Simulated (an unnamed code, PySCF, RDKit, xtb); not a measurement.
**Isomers of C3H10BGeN, a sample narrowed down**

A sample of isomers of C3H10BGeN is drawn. Aim: find which of them has the lowest free energy at 298.15 K, then its properties. The sample is small against all isomers, and the most stable one of this formula need not be in it.

Plan: many cheap relaxations first (GFN2-xTB), then density-functional screening, relaxation at B3LYP-D3(BJ)/def2-SVP, vibrations (at GFN2-xTB) and a final energy. The numbers are computed, not measured.

**1. Drawing up candidates**

Isomers were taken from a list of plausible structures; this is a sample, not all of them. That gives 7 candidates.

Candidates are built by distance geometry, with a force field where one applies, in up to four conformers (letters a to d).

**2. First filter: tight binding**

All 24 starts are relaxed the same way. One of them, c252b (taken from a list of plausible isomers, embedded by distance geometry and UFF), in full:

Contents of start.xyz:

```xyz
16
c252b
C      1.784873    -0.769615     1.442225
C      2.511105    -1.065084     0.107814
C      0.799770     1.064788     0.246035
B     -0.671951    -0.858961     0.731661
Ge     2.187469     0.437800    -0.991592
N      0.581539     0.021484     1.238266
H     -0.522453    -1.451246    -0.249334
H     -1.594806    -0.992415     1.413470
H      1.579474    -1.715165     2.002655
H      2.496846    -0.163153     2.059327
H      2.024807    -1.968371    -0.338597
H      3.641503    -1.252442     0.283304
H      1.557884     0.028295    -2.394960
H      3.366077     1.362096    -1.065430
H      1.246788     1.951511     0.752807
H     -0.097844     1.423944    -0.282228
```

On the command line:

```bash
$ xtb start.xyz --gfn 2 --opt
```

The log of the run, shortened:

```text
* xtb version 6.7.1
[...]
          :  # basis functions                  40          :
[...]
          :  # electrons                        34          :
[...]
          :  Hamiltonian                  GFN2-xTB          :
[...]
          :  net charge                          0          :
          :  unpaired electrons                  0          :
[...]
   *** convergence criteria satisfied after 13 iterations ***
[...]
   *** GEOMETRY OPTIMIZATION CONVERGED AFTER 27 ITERATIONS ***
[...]
   *** convergence criteria satisfied after 3 iterations ***
[...]
         ::                     SUMMARY                     ::
         :::::::::::::::::::::::::::::::::::::::::::::::::::::
         :: total energy             -17.620855429465 Eh    ::
         :: gradient norm              0.000340957305 Eh/a0 ::
         :: HOMO-LUMO gap              5.432034077262 eV    ::
         ::.................................................::
         :: SCC energy               -17.827813788213 Eh    ::
         :: -> isotropic ES            0.025497303728 Eh    ::
         :: -> anisotropic ES          0.006135744104 Eh    ::
         :: -> anisotropic XC          0.008948134677 Eh    ::
         :: -> dispersion             -0.011161654439 Eh    ::
         :: repulsion energy           0.206958358749 Eh    ::
         :: add. restraining           0.000000000000 Eh    ::
         :: total charge               0.000000000000 e     ::
         :::::::::::::::::::::::::::::::::::::::::::::::::::::
[...]
        17        2.0000           -0.3767303             -10.2514 (HOMO)
        18                         -0.1771067              -4.8193 (LUMO)
[...]
          | TOTAL ENERGY              -17.620855429465 Eh   |
          | GRADIENT NORM               0.000340957305 Eh/α |
          | HOMO-LUMO GAP               5.432034077262 eV   |
           -------------------------------------------------
[...]
```

**3. What the search left**

24 of the 24 relaxations converged; 8 ended on a minimum already found. 16 distinct structures remain:

```csv
label,start,SMILES after,spin,energy (kcal/mol)
c252b,drawn,BN1C[CH2][GeH2][CH2]1,singlet,0.0
c291c,drawn,N[B]1CC[CH2][GeH2]1,singlet,10.1
c776a,drawn,[GeH3][BH]NC1CC1,singlet,14.2
c739d,drawn,B[NH][GeH2][C](=C)C,singlet,15.6
c739a,drawn,B[NH][GeH2][C](=C)C,singlet,15.7
c776b,drawn,[GeH3][BH]NC1CC1,singlet,15.9
c776c,drawn,[GeH3][BH]NC1CC1,singlet,16.0
c739c,drawn,B[NH][GeH2][C](=C)C,singlet,16.0
c841a,drawn,BN[C@@H]1C[CH2][GeH2]1,singlet,17.8
c841b,drawn,BN[C@@H]1C[CH2][GeH2]1,singlet,18.6
c841d,drawn,BN[C@@H]1C[CH2][GeH2]1,singlet,18.6
c941c,drawn,B[N](C)[GeH2][CH]=C,singlet,22.1
c941a,drawn,B[N](C)[GeH2][CH]=C,singlet,22.1
c941d,drawn,B[N](C)[GeH2][CH]=C,singlet,22.2
c633a,drawn,[BH3-][N+]#[C][GeH2][CH2]C,singlet,39.9
c633b,drawn,[BH3-][N+]#[C][GeH2][CH2]C,singlet,40.2
```

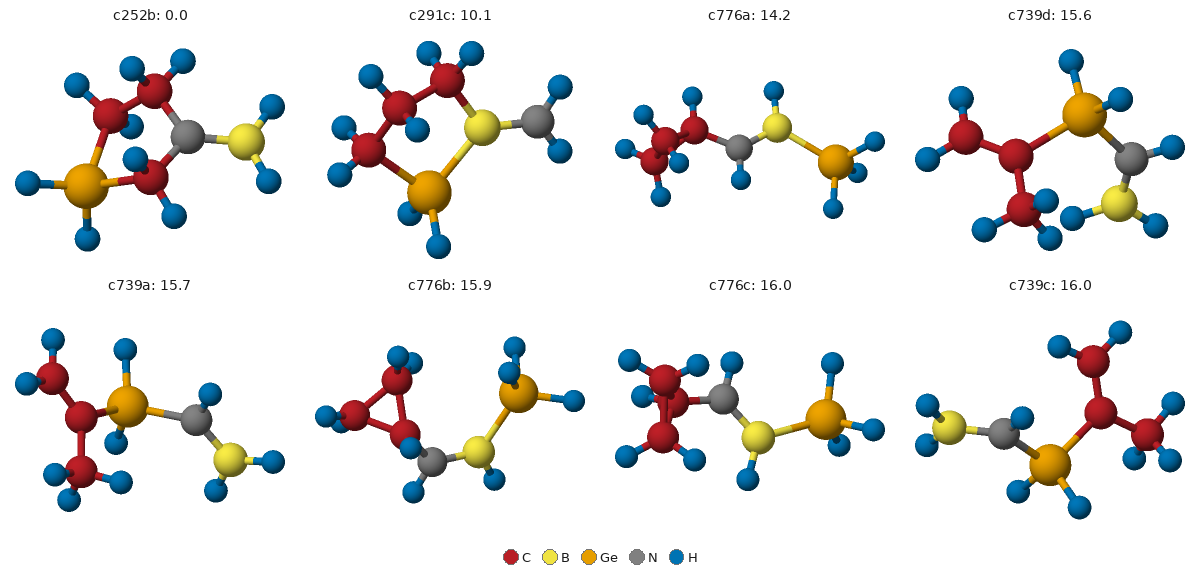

The 8 lowest minima that did not fall apart, with their GFN2-xTB energies in kcal/mol.

**4. Second filter: single points**

A choice of the minima (the low ones first, few conformers of a pattern, up to a cap) and the lowest that fell apart get a single point at r2SCAN-D4/def2-SVP on the tight-binding geometry, and one at HF/STO-3G for comparison. The lowest singlets are also tried as triplets at the same geometry (label ending in t). Within 30 kcal/mol but not screened, among others: c776c, c739c, c841d, c941d. The first, c252b:

Contents of input.yaml:

```yaml
crystal:
  periodic: [false, false, false]
  atoms:
    - {symbol: C, position_ang: [1.717791, -0.821676, 1.295999]}
    - {symbol: C, position_ang: [2.660647, -1.117189, 0.121401]}
    - {symbol: C, position_ang: [0.778432, 0.966214, 0.049704]}
    - {symbol: B, position_ang: [-0.769725, -0.758328, 0.991155]}
    - {symbol: Ge, position_ang: [2.364420, 0.456223, -1.047035]}
    - {symbol: N, position_ang: [0.489643, -0.236924, 0.799637]}
    - {symbol: H, position_ang: [-1.693923, -0.205359, 0.528491]}
    - {symbol: H, position_ang: [-0.890745, -1.743350, 1.615138]}
    - {symbol: H, position_ang: [1.485039, -1.724739, 1.860223]}
    - {symbol: H, position_ang: [2.203726, -0.104854, 1.973569]}
    - {symbol: H, position_ang: [2.349119, -2.031684, -0.383419]}
    - {symbol: H, position_ang: [3.682763, -1.255551, 0.466276]}
    - {symbol: H, position_ang: [2.081075, 0.106056, -2.481925]}
    - {symbol: H, position_ang: [3.484393, 1.465330, -1.053588]}
    - {symbol: H, position_ang: [1.045037, 1.782377, 0.735289]}
    - {symbol: H, position_ang: [-0.096610, 1.276917, -0.515492]}
basis:
  gaussian:
    orbitals: def2-SVP
hamiltonian:
  xc: r2scan
  dispersion: d4
scf:
  lower_state_search: "off"
```

On the command line:

```bash
$ dft run input.yaml --threads 4 --pin off --max-ram 7830MiB --events-out events.jsonl --progress --plain --runs-dir runs
```

The log of the run, shortened:

```text
Warning: RAYON_NUM_THREADS=4 ignored (pool sized by the plan → 4); use --threads N
Functional definition: r2SCAN
  name "r2SCAN"
[...]
1731 factors; their error is unknown
[...]
mean field -61944.38497474 eV, -2276.4141604095 hartree, gradient 6.0e-6 eV, S^2 0.000000; 0 other end points of the search recorded, 0 dependent functions left out
reference -61944.38498723 eV, -2276.4141608687 hartree; 36, 36 occupied and 116, 116 virtual orbitals, 1731 factors
Total energy: -61944.48621317 eV, -2276.4178808531 hartree
Checks for a lower state left out: stability, starts, cluster_reference, orbital_swaps, neighbouring_geometries, increment
```

It took 2.7 s on 4 threads of Arm Neoverse V1, shared host; peak memory 0.22 GiB.

Relative energies in kcal/mol, each column from its lowest structure that stays in one piece:

```csv
label,SMILES,spin,GFN2-xTB,HF/STO-3G,r2SCAN-D4/def2-SVP
c291c,N[B]1CC[CH2][GeH2]1,singlet,10.1,0.0,0.0
c252b,BN1C[CH2][GeH2][CH2]1,singlet,0.0,5.7,20.8
c739a,B[NH][GeH2][C](=C)C,singlet,15.7,32.0,24.3
c739d,B[NH][GeH2][C](=C)C,singlet,15.6,33.3,24.6
c841a,BN[C@@H]1C[CH2][GeH2]1,singlet,17.8,30.7,33.7
c941c,B[N](C)[GeH2][CH]=C,singlet,22.1,37.9,34.4
c841b,BN[C@@H]1C[CH2][GeH2]1,singlet,18.6,30.0,34.4
c941a,B[N](C)[GeH2][CH]=C,singlet,22.1,38.9,35.0
c776a,[GeH3][BH]NC1CC1,singlet,14.2,46.6,37.7
c776b,[GeH3][BH]NC1CC1,singlet,15.9,48.0,37.8
c291ct,N[B]1CC[CH2][GeH2]1,triplet,–,–,108.4
c739at,B[NH][GeH2][C](=C)C,triplet,–,–,119.9
c252bt,BN1C[CH2][GeH2][CH2]1,triplet,–,–,137.9
```

Measured from c291c, GFN2-xTB misplaces c776a by 34 kcal/mol against r2SCAN-D4/def2-SVP, so minima dropped on its energies alone could hide the lowest isomer.

**5. Relaxing the best candidates**

3 candidates are relaxed at B3LYP-D3(BJ)/def2-SVP (chosen among the lowest in one piece). The first, c291c:

Contents of input.yaml:

```yaml
crystal:
  periodic: [false, false, false]
  atoms:
    - symbol: C
      position_ang: [-0.088179, -0.626561, -1.382545]
    - symbol: C
      position_ang: [0.292853, 0.831620, -1.681761]
    - symbol: C
      position_ang: [-0.346982, 1.768755, -0.655891]
    - symbol: B
      position_ang: [0.138582, -0.915310, 0.162698]
    - symbol: Ge
      position_ang: [-0.017392, 0.875997, 1.088497]
    - symbol: "N"
      position_ang: [0.390757, -2.168942, 0.669959]
    - symbol: H
      position_ang: [0.461746, -2.998138, 0.100425]
    - symbol: H
      position_ang: [0.521891, -2.362026, 1.649473]
    - symbol: H
      position_ang: [-1.154629, -0.749498, -1.604405]
    - symbol: H
      position_ang: [0.444721, -1.299267, -2.059289]
    - symbol: H
      position_ang: [1.380946, 0.927195, -1.618954]
    - symbol: H
      position_ang: [-0.000488, 1.108656, -2.698584]
    - symbol: H
      position_ang: [0.054413, 2.776645, -0.753799]
    - symbol: H
      position_ang: [-1.421126, 1.832392, -0.842301]
    - symbol: H
      position_ang: [1.191955, 1.506642, 1.737055]
    - symbol: H
      position_ang: [-1.107326, 1.231071, 2.071675]
basis:
  gaussian: {orbitals: def2-SVP}
hamiltonian: {xc: {name: B3LYP}, dispersion: d3bj}
scf: {lower_state_search: "off"}
relax: {f_tol: 0.006}
```

On the command line:

```bash
$ dft run input.yaml --threads 4 --pin off --max-ram 7830MiB --events-out events.jsonl --progress --plain --runs-dir runs
```

The log of the run:

```text
Warning: RAYON_NUM_THREADS=4 ignored (pool sized by the plan → 4); use --threads N
The last accepted step is kept in runs//last_step.txt (removed where the run ends without a failure and the disk answers)
Functional definition: B3LYP
  name "B3LYP"
  parameter a0 = 0.2
  parameter ax = 0.72
  parameter ac = 0.81
  exchange = (1 - a0 - ax)*slater_x + ax*b88_x + a0*exact_x
  correlation = (1 - ac)*vwn_rpa_c + ac*lyp_c
these checks for a lower state are left out or cut short: stability, starts, cluster_reference, orbital_swaps, neighbouring_geometries, increment
1710 factors; integrals over basis functions are off by at most 5.5e-4 eV
mean field evaluation 1: about -61936.4673 eV, gradient 7.7e1 eV
mean field evaluation 2: about -61922.3142 eV, gradient 1.1e2 eV
mean field evaluation 4: about -61950.0944 eV, gradient 3.6e0 eV
mean field evaluation 8: about -61950.1530 eV, gradient 9.1e-2 eV
mean field evaluation 16: about -61950.1530 eV, gradient 5.5e-6 eV
mean field -61950.15304574 eV, -2276.6261331091 hartree, gradient 5.4e-6 eV, S^2 0.000000; 0 other end points of the search recorded, 0 dependent functions left out
the calculation of the forces begins
reference -61950.15333060 eV, -2276.6261435775 hartree; 36, 36 occupied and 116, 116 virtual orbitals, 1710 factors
relax step   1: F+E_penalty+E_count = -61950.83854730 eV  Δ(F+E_penalty+E_count) = +0.000e0 eV  max|allowed force component| = 7.462e-1 eV/Å  Δτ_max = 0.0000 Å  (15 SCF iters, accepted)
these checks for a lower state are left out or cut short: stability, starts, cluster_reference, orbital_swaps, neighbouring_geometries, increment
1710 factors; integrals over basis functions are off by at most 5.7e-4 eV
mean field -61950.28063933 eV, -2276.6308220871 hartree, gradient 1.5e-6 eV, S^2 0.000000; 0 other end points of the search recorded, 0 dependent functions left out
the calculation of the forces begins
reference -61950.28092676 eV, -2276.6308326497 hartree; 36, 36 occupied and 116, 116 virtual orbitals, 1710 factors
relax step   2: F+E_penalty+E_count = -61950.95928979 eV  Δ(F+E_penalty+E_count) = -1.207e-1 eV  max|allowed force component| = 2.397e-1 eV/Å  Δτ_max = 0.1128 Å  (20 SCF iters, accepted)
these checks for a lower state are left out or cut short: stability, starts, cluster_reference, orbital_swaps, neighbouring_geometries, increment
1710 factors; integrals over basis functions are off by at most 5.9e-4 eV
mean field evaluation 32: about -61950.2884 eV, gradient 1.2e-6 eV
mean field -61950.28839384 eV, -2276.6311070599 hartree, gradient 1.2e-6 eV, S^2 0.000000; 0 other end points of the search recorded, 0 dependent functions left out
the calculation of the forces begins
reference -61950.28868180 eV, -2276.6311176424 hartree; 36, 36 occupied and 116, 116 virtual orbitals, 1710 factors
relax step   3: F+E_penalty+E_count = -61950.96453375 eV  Δ(F+E_penalty+E_count) = -5.244e-3 eV  max|allowed force component| = 6.466e-2 eV/Å  Δτ_max = 0.0299 Å  (20 SCF iters, accepted)
[... 5 lines left out ...]
relax step   4: F+E_penalty+E_count = -61950.96502209 eV  Δ(F+E_penalty+E_count) = -4.883e-4 eV  max|allowed force component| = 2.660e-2 eV/Å  Δτ_max = 0.0219 Å  (20 SCF iters, accepted)
[... 5 lines left out ...]
relax step   5: F+E_penalty+E_count = -61950.96524304 eV  Δ(F+E_penalty+E_count) = -2.210e-4 eV  max|allowed force component| = 2.204e-2 eV/Å  Δτ_max = 0.0098 Å  (13 SCF iters, accepted)
[... 5 lines left out ...]
relax step   6: F+E_penalty+E_count = -61950.96527847 eV  Δ(F+E_penalty+E_count) = -3.543e-5 eV  max|allowed force component| = 1.362e-2 eV/Å  Δτ_max = 0.0027 Å  (13 SCF iters, accepted)
these checks for a lower state are left out or cut short: stability, starts, cluster_reference, orbital_swaps, neighbouring_geometries, increment
1710 factors; integrals over basis functions are off by at most 5.8e-4 eV
mean field -61950.28916750 eV, -2276.6311354913 hartree, gradient 2.5e-6 eV, S^2 0.000000; 0 other end points of the search recorded, 0 dependent functions left out
the calculation of the forces begins
reference -61950.28945524 eV, -2276.6311460658 hartree; 36, 36 occupied and 116, 116 virtual orbitals, 1710 factors
relax step   7: F+E_penalty+E_count = -61950.96529311 eV  Δ(F+E_penalty+E_count) = -1.464e-5 eV  max|allowed force component| = 4.602e-3 eV/Å  Δτ_max = 0.0024 Å  (12 SCF iters, accepted)
Total energy: -61950.96558086 eV, -2276.6559932240 hartree
Atom 0 at    -0.065984    -0.624993    -1.389940 Å, force    -0.000119     0.000354    -0.002711 eV/Å
Atom 1 at     0.289557     0.847106    -1.705721 Å, force     0.000376     0.000743    -0.000334 eV/Å
Atom 2 at    -0.347217     1.800714    -0.674570 Å, force    -0.000282    -0.001307    -0.000581 eV/Å
Atom 3 at     0.142594    -0.929360     0.155253 Å, force     0.000002     0.000731     0.004602 eV/Å
Atom 4 at    -0.022322     0.925494     1.091282 Å, force    -0.000303    -0.000406    -0.001787 eV/Å
Atom 5 at     0.382053    -2.189544     0.691033 Å, force    -0.000470    -0.002250    -0.002463 eV/Å
Atom 6 at     0.461224    -3.027026     0.121107 Å, force    -0.000716     0.000348    -0.000716 eV/Å
Atom 7 at     0.494112    -2.367947     1.681562 Å, force     0.000279     0.001281     0.002007 eV/Å
Atom 8 at    -1.147893    -0.776664    -1.588024 Å, force     0.000338    -0.000399     0.000157 eV/Å
Atom 9 at     0.463641    -1.326773    -2.059165 Å, force     0.000467     0.000051     0.000171 eV/Å
Atom 10 at     1.388432     0.962049    -1.670386 Å, force    -0.000134     0.000166    -0.000211 eV/Å
Atom 11 at    -0.009303     1.116824    -2.733984 Å, force    -0.000179     0.000076     0.000200 eV/Å
Atom 12 at     0.051262     2.823264    -0.749401 Å, force     0.000212    -0.000033     0.000242 eV/Å
Atom 13 at    -1.438353     1.860370    -0.828315 Å, force     0.000129     0.000398     0.000150 eV/Å
Atom 14 at     1.272350     1.476281     1.742897 Å, force     0.000409     0.000745     0.000196 eV/Å
Atom 15 at    -1.172413     1.169437     2.098625 Å, force    -0.000008    -0.000497     0.001080 eV/Å
Dipole moment:     0.050011    -0.536995    -0.031167 e Å
Checks for a lower state left out: stability, starts, cluster_reference, orbital_swaps, neighbouring_geometries, increment
```

Wall time 21 s (4 threads of Arm Neoverse V1, shared host); peak memory 0.43 GiB.

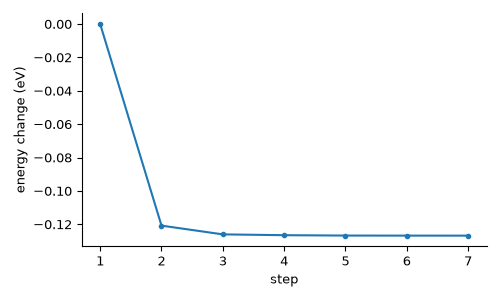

Energy along the run, all evaluated steps.

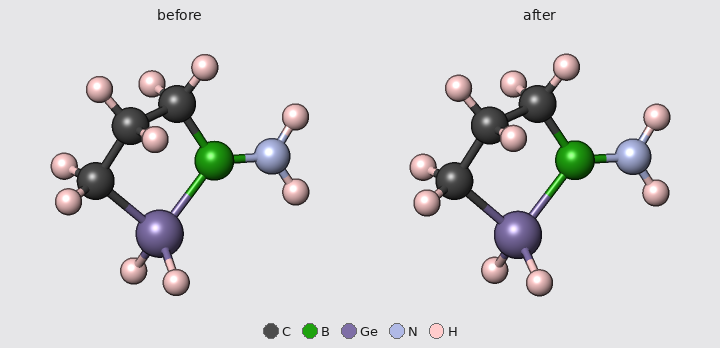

Before and after, at one scale.

After the run. Bond lengths: C1–C2 1.547 Å, C2–C3 1.542 Å, C1–B4 1.589 Å, C3–Ge5 1.997 Å, B4–Ge5 2.084 Å, B4–N6 1.390 Å, N6–H7 1.016 Å, N6–H8 1.013 Å, C1–H9 1.110 Å, C1–H10 1.105 Å, C2–H11 1.105 Å, C2–H12 1.104 Å, C3–H13 1.100 Å, C3–H14 1.104 Å, Ge5–H15 1.551 Å, Ge5–H16 1.548 Å. Some angles: C1–C2–C3 110.9°, C2–C1–B4 110.5°, C2–C3–Ge5 104.7°, C1–B4–Ge5 104.8°, C1–B4–N6 124.8°, Ge5–B4–N6 130.3°, C3–Ge5–B4 90.3°, C1–C2–H11 108.7°, C1–C2–H12 111.1°, C3–C2–H11 109.0°.

(Continued in part 2 of 3.)
